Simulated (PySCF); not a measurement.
# C₆H₉BN₂: magnetic properties

Aim: compute the magnetic properties of C₆H₉BN₂ (`C=NB(C)C/C=C\C#N`).

Computed with PySCF 2.14.0 and routines of our own; the level stands in each step. Atoms count from 0.

## (1) The starting structure

18 atoms, charge 0, multiplicity 1; geometry from: GFN2-xTB.

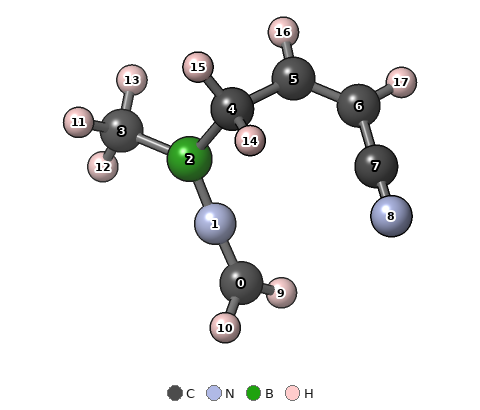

The starting geometry (carbon dark grey, nitrogen light blue, boron green, hydrogen pink).

## (2) Magnetic properties: GIAO B3LYP/pcSseg-1

What the job is given:

```
{"job": {"kind": "mag", "xc": "B3LYP", "basis": "pcSseg-1", "isotopologues": 0}, "charge": 0, "multiplicity": 1}
C     -1.326170    -1.888823    -1.209108
N     -1.158399    -0.772785    -0.697829
B     -0.922196     0.411670    -0.125556
C     -1.874867     1.664861    -0.348464
C      0.413757     0.532387     0.792869
C      1.572009     0.735928    -0.105495
C      2.364498    -0.241614    -0.562075
C      2.194635    -1.587092    -0.198952
N      2.064487    -2.692327     0.085505
H     -0.898720    -2.141005    -2.176668
H     -1.909021    -2.660572    -0.712648
H     -2.371347     1.933641     0.582043
H     -2.646514     1.481284    -1.091024
H     -1.305991     2.536606    -0.664637
H      0.544010    -0.383650     1.369340
H      0.320475     1.375808     1.475615
H      1.749298     1.748620    -0.445270
H      3.181295    -0.046619    -1.244063
```

Level: GIAO B3LYP/pcSseg-1 magnetisability, rotational g tensor and spin-rotation constants, non-relativistic, gas phase.

The run is started by

```
OMP_NUM_THREADS=1 python excited_run.py task.json out
```

The driver reads the jobs from task.json and runs them one after another.

Output:

```text
coarse grid: 15312 points
cycle   1  E = -368.1968649747  dE =  1.162e+00  |g| = 6.498e-01  |ddm| = 3.868e+00
cycle   2  E = -367.9830352099  dE =  2.138e-01  |g| = 1.168e+00  |ddm| = 1.566e+00
cycle   3  E = -368.2921515205  dE = -3.091e-01  |g| = 2.370e-01  |ddm| = 1.062e+00
cycle   4  E = -368.3040752381  dE = -1.192e-02  |g| = 7.253e-02  |ddm| = 1.981e-01
cycle   5  E = -368.3049068120  dE = -8.316e-04  |g| = 4.154e-02  |ddm| = 7.616e-02
cycle   6  E = -368.3052834940  dE = -3.767e-04  |g| = 6.550e-03  |ddm| = 2.680e-02
cycle   7  E = -368.3052923279  dE = -8.834e-06  |g| = 2.354e-03  |ddm| = 6.041e-03
final grid: 148792 points
cycle   8  E = -368.3737520226  dE = -4.518e-05  |g| = 6.841e-03  |ddm| = 2.796e-02
cycle   9  E = -368.3737464390  dE =  5.584e-06  |g| = 8.363e-03  |ddm| = 1.205e-02
cycle  10  E = -368.3737635240  dE = -1.708e-05  |g| = 1.239e-03  |ddm| = 6.670e-03
cycle  11  E = -368.3737638423  dE = -3.183e-07  |g| = 4.619e-04  |ddm| = 1.128e-03
cycle  12  E = -368.3737638817  dE = -3.938e-08  |g| = 1.976e-04  |ddm| = 4.523e-04
cycle  13  E = -368.3737638902  dE = -8.544e-09  |g| = 3.743e-05  |ddm| = 1.474e-04
cycle  14  E = -368.3737638905  dE = -2.897e-10  |g| = 1.689e-05  |ddm| = 4.296e-05
converged SCF energy = -368.3737638905

Magnetisability tensor (1e-30 J/T^2)
    -1235.84       18.63      -63.12
       18.63    -1111.01       39.64
      -63.12       39.64    -1180.23
isotropic -1175.70   principal values   -1285.15  -1149.74  -1092.19
isotropic susceptibility -70.802 1e-6 cm^3/mol

Inertial axes            a          b          c
rot. const./GHz      2.3028     1.2080     0.8758
chi total           -73.782    -68.082    -70.542
chi diamagnetic    -642.870  -1092.055  -1467.882
chi paramagnetic    569.088   1023.973   1397.340
quadrupole/D A      -13.489     10.449      3.040
g nuclear            0.5985     0.5609     0.5631
g electronic        -0.6157    -0.5811    -0.5749
g total             -0.0172    -0.0203    -0.0119

Spin-rotation constants (kHz, H = +C I.J)
atom  isotope        aa         bb         cc
  1    14N        0.308      0.347      0.182
  2    11B        0.640      0.381      0.155
  8    14N        0.443      0.156      0.164
  9     1H       -0.151     -0.092      0.043
 10     1H       -0.225      0.021     -0.013
 11     1H       -0.171     -0.137     -0.021
 12     1H       -0.144     -0.073     -0.078
 13     1H       -0.247     -0.025     -0.075
 14     1H       -0.150     -0.090     -0.025
 15     1H       -0.195     -0.030     -0.072
 16     1H       -0.187      0.036     -0.045
 17     1H       -0.149     -0.100      0.004
  0    13C*       0.494      0.458      0.364
  3    13C*       0.296      0.159      0.110
  4    13C*       0.417      0.216      0.134
  5    13C*       0.797      0.489      0.333
  6    13C*       0.525      0.358      0.254
  7    13C*       0.884      0.203      0.326
* in the singly substituted isotopologue
```

Wall time 36 s (1 thread of Arm Neoverse V1, shared host); peak memory 0.98 GiB.

From this job:

```tsv
quantity	value
magnetisability	-1176·10⁻³⁰ J/T²
molar susceptibility	-70.8·10⁻⁶ cm³/mol
rotational g (a, b, c)	-0.0172, -0.0203, -0.0119
```

## (3) Magnetic properties: GIAO wB97X/pcSseg-0

Settings changed since step 2:

```diff
@@ -1,2 +1,2 @@
-{"job": {"kind": "mag", "xc": "B3LYP", "basis": "pcSseg-1", "isotopologues": 0}, "charge": 0, "multiplicity": 1}
+{"job": {"kind": "mag", "xc": "wB97X", "basis": "pcSseg-0"}, "charge": 0, "multiplicity": 1}
 C     -1.326170    -1.888823    -1.209108
```

Method: GIAO wB97X/pcSseg-0 magnetisability, rotational g tensor and spin-rotation constants, non-relativistic, gas phase.

Output:

```text
coarse grid: 15312 points
cycle   1  E = -367.4189196421  dE =  1.574e+00  |g| = 5.743e-01  |ddm| = 4.290e+00
cycle   2  E = -367.3936287022  dE =  2.529e-02  |g| = 7.728e-01  |ddm| = 1.703e+00
cycle   3  E = -367.5165322183  dE = -1.229e-01  |g| = 7.053e-02  |ddm| = 8.340e-01
cycle   4  E = -367.5173795449  dE = -8.473e-04  |g| = 5.669e-02  |ddm| = 1.363e-01
cycle   5  E = -367.5181187452  dE = -7.392e-04  |g| = 1.100e-02  |ddm| = 6.459e-02
cycle   6  E = -367.5181480015  dE = -2.926e-05  |g| = 3.277e-03  |ddm| = 1.504e-02
cycle   7  E = -367.5181528046  dE = -4.803e-06  |g| = 7.931e-04  |ddm| = 7.408e-03
final grid: 148792 points
cycle   8  E = -367.4964332805  dE = -4.798e-05  |g| = 4.348e-03  |ddm| = 3.958e-02
cycle   9  E = -367.4964369187  dE = -3.638e-06  |g| = 3.038e-03  |ddm| = 9.402e-03
cycle  10  E = -367.4964388884  dE = -1.970e-06  |g| = 9.785e-04  |ddm| = 3.531e-03
cycle  11  E = -367.4964391057  dE = -2.173e-07  |g| = 4.141e-04  |ddm| = 1.218e-03
cycle  12  E = -367.4964391588  dE = -5.311e-08  |g| = 1.388e-04  |ddm| = 1.051e-03
cycle  13  E = -367.4964391644  dE = -5.662e-09  |g| = 4.804e-05  |ddm| = 1.819e-04
cycle  14  E = -367.4964391654  dE = -9.532e-10  |g| = 1.413e-05  |ddm| = 9.774e-05
converged SCF energy = -367.4964391654

Magnetisability tensor (1e-30 J/T^2)
    -1321.87       19.94      -65.53
       19.94    -1168.78       50.09
      -65.53       50.09    -1274.97
isotropic -1255.21   principal values   -1378.04  -1238.93  -1148.65
isotropic susceptibility -75.590 1e-6 cm^3/mol

Inertial axes            a          b          c
rot. const./GHz      2.3028     1.2080     0.8758
chi total           -78.609    -71.834    -76.328
chi diamagnetic    -642.667  -1092.374  -1467.819
chi paramagnetic    564.059   1020.540   1391.490
quadrupole/D A      -13.863     10.960      2.903
g nuclear            0.5985     0.5609     0.5631
g electronic        -0.6102    -0.5792    -0.5725
g total             -0.0117    -0.0183    -0.0095

Spin-rotation constants (kHz, H = +C I.J)
atom  isotope        aa         bb         cc
  1    14N        0.299      0.351      0.179
  2    11B        0.580      0.366      0.131
  8    14N        0.437      0.151      0.162
  9     1H       -0.178     -0.095      0.035
 10     1H       -0.252      0.017     -0.019
 11     1H       -0.198     -0.147     -0.030
 12     1H       -0.171     -0.087     -0.087
 13     1H       -0.274     -0.036     -0.083
 14     1H       -0.175     -0.103     -0.039
 15     1H       -0.222     -0.042     -0.081
 16     1H       -0.207      0.020     -0.054
 17     1H       -0.171     -0.110     -0.006
  0    13C*       0.431      0.456      0.352
  3    13C*       0.243      0.130      0.087
  4    13C*       0.349      0.182      0.109
  5    13C*       0.750      0.460      0.320
  6    13C*       0.486      0.348      0.247
  7    13C*       0.865      0.191      0.319
* in the singly substituted isotopologue
```

Run time: 20 s. Hardware: 1 thread of Arm Neoverse V1, shared host; peak memory 0.56 GiB.

From this job:

```tsv
quantity	value
magnetisability	-1255·10⁻³⁰ J/T²
molar susceptibility	-75.6·10⁻⁶ cm³/mol
rotational g (a, b, c)	-0.0117, -0.0183, -0.0095
```

## (4) Magnetic properties side by side

```tsv
level	ξ (10⁻³⁰ J/T²)	g(a)	g(b)	gap (eV)	functions	time
GIAO B3LYP/pcSseg-1	-1176	-0.0172	-0.0203	5.50	198	36 s
GIAO wB97X/pcSseg-0	-1255	-0.0117	-0.0183	10.47	99	20 s
```

## (5) Summary of results

| quantity | value |
| --- | --- |
| magnetisability (step 2, GIAO B3LYP/pcSseg-1) | -1176·10⁻³⁰ J/T² |
| molar susceptibility (step 2, GIAO B3LYP/pcSseg-1) | -70.8·10⁻⁶ cm³/mol |
| rotational g (a, b, c) (step 2, GIAO B3LYP/pcSseg-1) | -0.0172, -0.0203, -0.0119 |
| magnetisability over the levels | -1255 to -1176·10⁻³⁰ J/T² |

**Reading.** The magnetisability spreads by 6.5 % over 2 levels, from GIAO wB97X/pcSseg-0 (20 s) to GIAO B3LYP/pcSseg-1 (36 s); the runs took 20 s to 36 s. Two levels can agree by chance, so this spread shows no convergence. Vibrational averaging and real surroundings are missing from these values.
